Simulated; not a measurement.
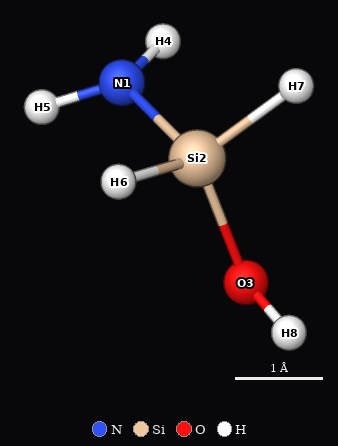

The input geometry (ball-and-stick view, seen at a tilt; atoms are numbered from 1 in the order of the input). Bond lengths as drawn: H–N 1.01 Å, H–O 0.96 Å, H–Si 1.48 Å, N–Si 1.71 Å and O–Si 1.66 Å.

**SiNH5O: nudged elastic band**

- system: SiNH5O, SMILES N[SiH2]O
- method: RKS B3LYP-D4/def2-TZVP

It belongs to a series of runs on one base structure; here: band between the two ends. Figures and captions count atoms from 1; the log counts them from 0 in places.

**Input file**
```yaml
crystal:
  periodic: [false, false, false]
  atoms:
    - { symbol: "N", position_ang: [-0.862563, 0.692192, -0.762347] }
    - { symbol: Si, position_ang: [0.453213, 0.091165, 0.141009] }
    - { symbol: O, position_ang: [0.128924, -1.409419, 0.76348] }
    - { symbol: H, position_ang: [-1.068667, 0.332959, -1.680926] }
    - { symbol: H, position_ang: [-1.695871, 1.028172, -0.306208] }
    - { symbol: H, position_ang: [0.71438, 1.037871, 1.251235] }
    - { symbol: H, position_ang: [1.623691, 0.007761, -0.764435] }
    - { symbol: H, position_ang: [0.799093, -1.837902, 1.302392] }
basis:
  gaussian: { orbitals: def2-TZVP }
hamiltonian:
  xc: b3lyp
  dispersion: d4
neb:
  order_check: false
  images: 5
  f_tol: 0.05
  max_iterations: 60
  final_atoms:
    - { symbol: "N", position_ang: [-0.87241945, 0.53759543, -0.68152632] }
    - { symbol: Si, position_ang: [0.58517955, 0.11235167, 0.10325793] }
    - { symbol: O, position_ang: [0.69087644, -1.44661188, 0.64541768] }
    - { symbol: H, position_ang: [-1.16332511, 0.1638119, -1.56936946] }
    - { symbol: H, position_ang: [-1.60198269, 1.05990792, -0.22729376] }
    - { symbol: H, position_ang: [0.69949213, 1.06640889, 1.23157284] }
    - { symbol: H, position_ang: [1.7201411, 0.20229298, -0.83389026] }
    - { symbol: H, position_ang: [0.03423803, -1.75295791, 1.27603135] }
  initial_path:
    images:
      - { positions_ang: [[-0.862563, 0.692192, -0.762347], [0.453213, 0.091165, 0.141009], [0.128924, -1.409419, 0.76348], [-1.068667, 0.332959, -1.680926], [-1.695871, 1.028172, -0.306208], [0.71438, 1.037871, 1.251235], [1.623691, 0.007761, -0.764435], [0.799093, -1.837902, 1.302392]] }
      - { positions_ang: [[-0.83463764, 0.69895817, -0.74148356], [0.49142897, 0.12141858, 0.10610138], [0.13123217, -1.39446153, 0.64648692], [-1.03620044, 0.271034, -1.61522219], [-1.66238572, 0.89402756, -0.22626698], [0.75219648, 1.01621823, 1.2557346], [1.65098884, 0.06900319, -0.81976365], [0.59957734, -1.73339919, 1.33861348]] }
      - { positions_ang: [[-0.80671228, 0.70572433, -0.72062012], [0.52964494, 0.15167216, 0.07119376], [0.13354033, -1.37950406, 0.52949385], [-1.00373387, 0.20910899, -1.54951839], [-1.62890044, 0.75988312, -0.14632595], [0.79001295, 0.99456547, 1.2602342], [1.67828669, 0.13024539, -0.8750923], [0.40006167, -1.62889639, 1.37483496]] }
      - { positions_ang: [[-0.77878692, 0.7124905, -0.69975668], [0.56786091, 0.18192574, 0.03628614], [0.1358485, -1.3645466, 0.41250077], [-0.97126731, 0.14718399, -1.48381458], [-1.59541516, 0.62573868, -0.06638493], [0.82782943, 0.9729127, 1.2647338], [1.70558453, 0.19148758, -0.93042095], [0.20054601, -1.52439358, 1.41105643]] }
      - { positions_ang: [[-0.80999776, 0.65419214, -0.6936799], [0.57363379, 0.15873438, 0.05861007], [0.32085781, -1.39190169, 0.49013974], [-1.03528657, 0.15272663, -1.51233287], [-1.59760434, 0.77046176, -0.12002121], [0.78505033, 1.00407809, 1.25368014], [1.71043672, 0.19508938, -0.89824406], [0.14511002, -1.60058169, 1.36604807]] }
      - { positions_ang: [[-0.84120861, 0.59589378, -0.68760311], [0.57940667, 0.13554303, 0.080934], [0.50586713, -1.41925678, 0.56777871], [-1.09930584, 0.15826926, -1.54085117], [-1.59979351, 0.91518484, -0.17365749], [0.74227123, 1.03524349, 1.24262649], [1.71528891, 0.19869118, -0.86606716], [0.08967402, -1.6767698, 1.32103971]] }
      - { positions_ang: [[-0.87241945, 0.53759543, -0.68152632], [0.58517955, 0.11235167, 0.10325793], [0.69087644, -1.44661188, 0.64541768], [-1.16332511, 0.1638119, -1.56936946], [-1.60198269, 1.05990792, -0.22729376], [0.69949213, 1.06640889, 1.23157284], [1.7201411, 0.20229298, -0.83389026], [0.03423803, -1.75295791, 1.27603135]] }
```

Launch command:
```bash
dft run input.yaml --threads 2 --pin off --max-ram 3072MiB --backend cpu --events-out ev --progress --plain --runs-dir out
```

**Log**
```
Engine: dft, aarch64-unknown-linux-gnu
Functional definition: B3LYP
  parameter a0 = 0.2
  parameter ax = 0.72
  parameter ac = 0.81
  exchange = (1 - a0 - ax)*slater_x + ax*b88_x + a0*exact_x
  correlation = (1 - ac)*vwn_rpa_c + ac*lyp_c
787 factors; their error is unknown
mean field evaluation 1: about -11489.5379 eV, gradient 8.2e1 eV
mean field evaluation 2: about -11467.0966 eV, gradient 1.3e2 eV
mean field evaluation 4: about -11500.6681 eV, gradient 6.7e0 eV
mean field evaluation 8: about -11500.7478 eV, gradient 4.3e-2 eV
mean field evaluation 16: about -11500.7764 eV, gradient 4.8e-5 eV
mean field -11500.77641197 eV, -422.6457376338 hartree, gradient 4.8e-5 eV, S^2 0.000000; 0 other end points of the search recorded, 0 dependent functions left out
the calculation of the forces begins
reference -11500.77664156 eV, -422.6457460710 hartree; 17, 17 occupied and 112, 112 virtual orbitals, 787 factors
787 factors; their error is unknown
mean field evaluation 32: about -11500.8034 eV, gradient 4.0e-5 eV
mean field -11500.80343776 eV, -422.6467308131 hartree, gradient 4.0e-5 eV, S^2 0.000000; 0 other end points of the search recorded, 0 dependent functions left out
[... from here on the field's lines of each further geometry are left out, up to the last ...]
NEB iter   1: max|band force component| = 3.375e0 eV/Å  barrier→ = 0.5956 eV  barrier← = 0.6223 eV  Δτ_max = 0.1426 Å  (176 SCF iters)
NEB iter   2: max|band force component| = 1.233e0 eV/Å  barrier→ = 0.1686 eV  barrier← = 0.1952 eV  Δτ_max = 0.1565 Å  (146 SCF iters)
NEB iter   3: max|band force component| = 5.506e-1 eV/Å  barrier→ = 0.0386 eV  barrier← = 0.0652 eV  Δτ_max = 0.0827 Å  (147 SCF iters)
NEB iter   4: max|band force component| = 2.094e-1 eV/Å  barrier→ = 0.0125 eV  barrier← = 0.0391 eV  CI = image 3  Δτ_max = 0.1120 Å  (148 SCF iters)
NEB iter   5: max|band force component| = 2.205e-1 eV/Å  barrier→ = 0.0075 eV  barrier← = 0.0341 eV  CI = image 3  Δτ_max = 0.0500 Å  (145 SCF iters)
NEB iter   6: max|band force component| = 1.128e-1 eV/Å  barrier→ = 0.0031 eV  barrier← = 0.0298 eV  CI = image 3  Δτ_max = 0.0562 Å  (149 SCF iters)
NEB iter   7: max|band force component| = 5.804e-2 eV/Å  barrier→ = 0.0021 eV  barrier← = 0.0287 eV  CI = image 3  Δτ_max = 0.0161 Å  (148 SCF iters)
the calculation of the forces begins
reference -11500.79870989 eV, -422.6465570672 hartree; 17, 17 occupied and 112, 112 virtual orbitals, 787 factors
787 factors; their error is unknown
mean field -11500.77495190 eV, -422.6456839771 hartree, gradient 6.4e-5 eV, S^2 0.000000; 1 other end points of the search recorded, 0 dependent functions left out
the calculation of the forces begins
reference -11500.77518046 eV, -422.6456923764 hartree; 17, 17 occupied and 112, 112 virtual orbitals, 787 factors
NEB iter   8: max|band force component| = 4.400e-2 eV/Å  barrier→ = 0.0019 eV  barrier← = 0.0285 eV  CI = image 3  Δτ_max = 0.0000 Å  (287 SCF iters)
```

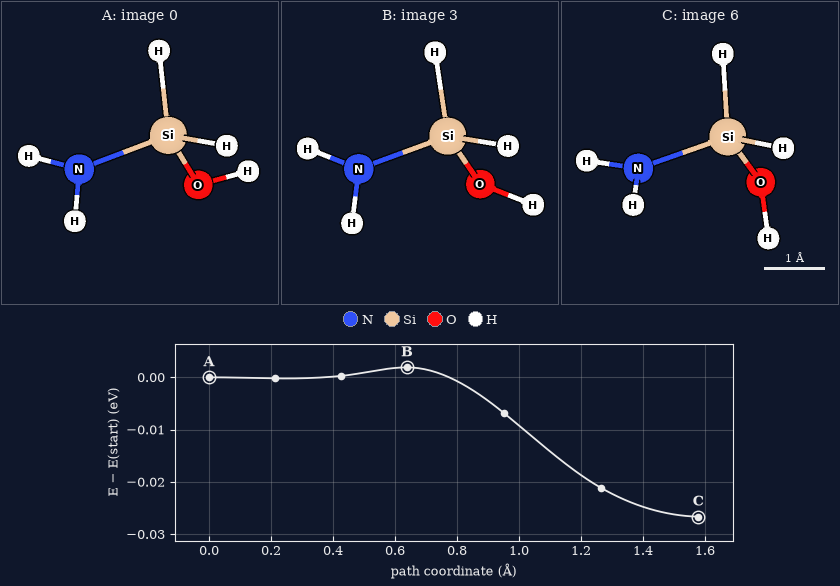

Images of the last band (counted from 0; ball-and-stick, seen at a tilt) above the energy along the path; the line is a cubic interpolation that uses the forces. The highest image is number 3, 0.002 eV above the start and 0.029 eV above the end (the climbing image); the end lies 0.027 eV below the start. The path is 1.58 Å long. The band converged in 8 iterations.

```
Total energy: -11500.95991602 eV, -422.6524812832 hartree
Atom 0 at    -0.870099     0.677274    -0.731237 Å, force    -0.015601     0.010572     0.019469 eV/Å
Atom 1 at     0.498174     0.063113     0.084432 Å, force    -0.007485    -0.002144    -0.017683 eV/Å
Atom 2 at     0.320712    -1.486481     0.641921 Å, force     0.004473    -0.009766     0.015121 eV/Å
Atom 3 at    -1.014214     0.494969    -1.711005 Å, force     0.002159    -0.005623    -0.010265 eV/Å
Atom 4 at    -1.743026     0.843754    -0.256004 Å, force    -0.003168     0.003270    -0.008022 eV/Å
Atom 5 at     0.781046     0.921958     1.260588 Å, force     0.013003    -0.000677    -0.006433 eV/Å
Atom 6 at     1.593496     0.087409    -0.907799 Å, force     0.008576     0.007796     0.012863 eV/Å
Atom 7 at     0.526113    -1.659197     1.563304 Å, force    -0.001958    -0.003427    -0.005050 eV/Å
Dipole moment:    -0.175325     0.041062     0.141582 e Å
this run last wrote the band of iteration 8 to [file]
```

**The last band as extended XYZ (Å, eV, eV/Å)**
```
8
Properties=species:S:1:pos:R:3:forces:R:3 image=0 energy=-11500.96158
N    -0.8626    0.6922   -0.7623    0.0000  -0.0002  -0.0005
Si    0.4532    0.0912    0.1410   -0.0005   0.0016  -0.0009
O     0.1289   -1.4094    0.7635   -0.0018   0.0010  -0.0011
H    -1.0687    0.3330   -1.6809    0.0000   0.0004   0.0012
H    -1.6959    1.0282   -0.3062    0.0010  -0.0009  -0.0004
H     0.7144    1.0379    1.2512    0.0003  -0.0007  -0.0007
H     1.6237    0.0078   -0.7644   -0.0008   0.0004   0.0008
H     0.7991   -1.8379    1.3024    0.0017  -0.0017   0.0017
8
Properties=species:S:1:pos:R:3:forces:R:3 image=1 energy=-11500.96179
N    -0.8679    0.6921   -0.7516   -0.0015   0.0023  -0.0039
Si    0.4627    0.0802    0.1220   -0.0007   0.0007   0.0054
O     0.1551   -1.4298    0.7299   -0.0001  -0.0022  -0.0014
H    -1.0300    0.4155   -1.7065    0.0009  -0.0014  -0.0019
H    -1.7287    0.9436   -0.2921    0.0005  -0.0010   0.0024
H     0.7536    0.9919    1.2548    0.0027   0.0006  -0.0010
H     1.6057    0.0274   -0.8188   -0.0011   0.0015  -0.0005
H     0.7417   -1.7780    1.4064   -0.0006  -0.0005   0.0009
8
Properties=species:S:1:pos:R:3:forces:R:3 image=2 energy=-11500.96132
N    -0.8733    0.6822   -0.7407    0.0005   0.0068  -0.0251
Si    0.4756    0.0674    0.1009    0.0060   0.0090   0.0444
O     0.2107   -1.4565    0.6934   -0.0045  -0.0127  -0.0083
H    -1.0030    0.4898   -1.7203   -0.0042  -0.0032  -0.0130
H    -1.7503    0.8696   -0.2821   -0.0053  -0.0027   0.0079
H     0.7781    0.9460    1.2574    0.0130   0.0058  -0.0042
H     1.5947    0.0541   -0.8682   -0.0093  -0.0003  -0.0002
H     0.6596   -1.7097    1.5037    0.0038  -0.0026  -0.0015
8
Properties=species:S:1:pos:R:3:forces:R:3 image=3 energy=-11500.95969
N    -0.8701    0.6773   -0.7312   -0.0156   0.0106   0.0195
Si    0.4982    0.0631    0.0844   -0.0075  -0.0021  -0.0177
O     0.3207   -1.4865    0.6419    0.0045  -0.0098   0.0151
H    -1.0142    0.4950   -1.7110    0.0022  -0.0056  -0.0103
H    -1.7430    0.8438   -0.2560   -0.0032   0.0033  -0.0080
H     0.7810    0.9220    1.2606    0.0130  -0.0007  -0.0064
H     1.5935    0.0874   -0.9078    0.0086   0.0078   0.0129
H     0.5261   -1.6592    1.5633   -0.0020  -0.0034  -0.0050
8
Properties=species:S:1:pos:R:3:forces:R:3 image=4 energy=-11500.96844
N    -0.8657    0.6524   -0.7194   -0.0050   0.0062   0.0305
Si    0.5312    0.0735    0.0797    0.0134  -0.0008  -0.0323
O     0.5047   -1.4943    0.6110    0.0297  -0.0136   0.0027
H    -1.0527    0.4192   -1.6815   -0.0031  -0.0162   0.0031
H    -1.7128    0.8825   -0.2251   -0.0016   0.0106  -0.0026
H     0.7557    0.9465    1.2572   -0.0053   0.0019  -0.0055
H     1.6208    0.1258   -0.9128    0.0081   0.0117   0.0019
H     0.3111   -1.6628    1.5352   -0.0362   0.0002   0.0021
8
Properties=species:S:1:pos:R:3:forces:R:3 image=5 energy=-11500.98274
N    -0.8632    0.6054   -0.7056   -0.0015   0.0005   0.0013
Si    0.5636    0.0933    0.0865    0.0026   0.0009   0.0088
O     0.6256   -1.4712    0.6238    0.0186   0.0035  -0.0063
H    -1.1045    0.2990   -1.6342   -0.0072  -0.0166   0.0027
H    -1.6656    0.9515   -0.2059    0.0025   0.0095   0.0019
H     0.7249    1.0051    1.2440    0.0031   0.0075  -0.0028
H     1.6710    0.1621   -0.8837    0.0032   0.0017   0.0026
H     0.1403   -1.7024    1.4192   -0.0213  -0.0069  -0.0082
8
Properties=species:S:1:pos:R:3:forces:R:3 image=6 energy=-11500.98823
N    -0.8724    0.5376   -0.6815   -0.0104   0.0099   0.0027
Si    0.5852    0.1124    0.1033    0.0029   0.0004  -0.0016
O     0.6909   -1.4466    0.6454    0.0054  -0.0053  -0.0060
H    -1.1633    0.1638   -1.5694    0.0007  -0.0065  -0.0038
H    -1.6020    1.0599   -0.2273    0.0033  -0.0014   0.0015
H     0.6995    1.0664    1.2316   -0.0034   0.0061   0.0067
H     1.7201    0.2023   -0.8339    0.0036  -0.0062  -0.0001
H     0.0342   -1.7530    1.2760   -0.0022   0.0030   0.0007
```

**Key numbers**

```csv
quantity,value
outcome,converged
"highest image above the start",0.002 eV
"highest image above the end",0.029 eV
hardware,"2 threads of Arm Neoverse V1, 24 GiB of memory available, shared host"
wall time,85 s (CPU time 2.8 min)
peak memory,0.21 GiB
```

Whether the highest image is a saddle point, and of what order, was not checked.
